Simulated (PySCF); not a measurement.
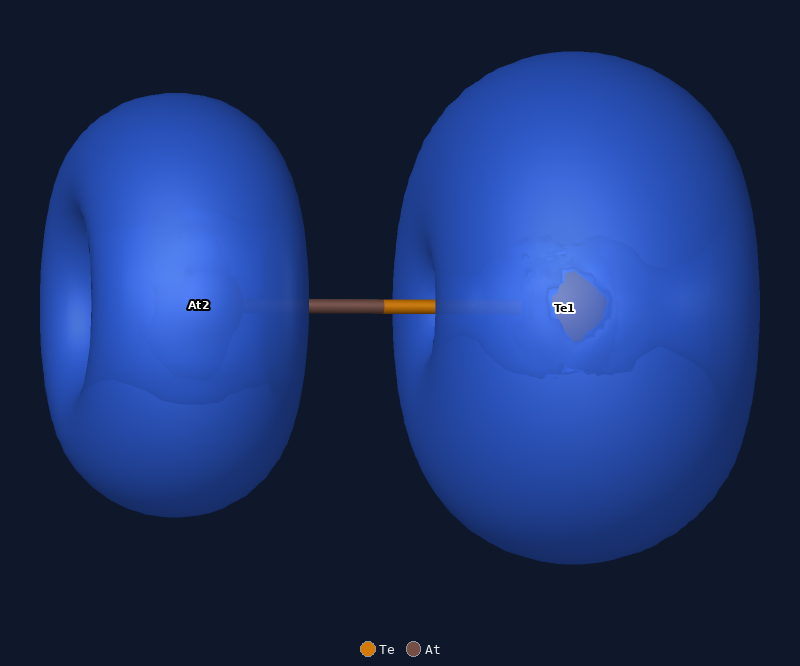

The picture shows: TeAt (charge +1, triplet). Isosurfaces of the spin density at +0.02 (blue) and −0.02 e/Å³ (red), seen from one side.

Core potentials replace the inner electrons of Te and At.

Method: PBE0/cc-pVDZ(-PP), non-relativistic Hamiltonian with scalar-relativistic core potentials where named, at a bond length of 2.679 Å in PySCF 2.14.0.

```xyz
2

Te    0.0000    0.0000   -1.6551
At    0.0000    0.0000    1.0239
```

> Which atoms carry the spin?

The unpaired spin (2 electrons) lies mostly on Te1 (about 1.5) and At2 (about 0.5), in electrons by Hirshfeld's partition.
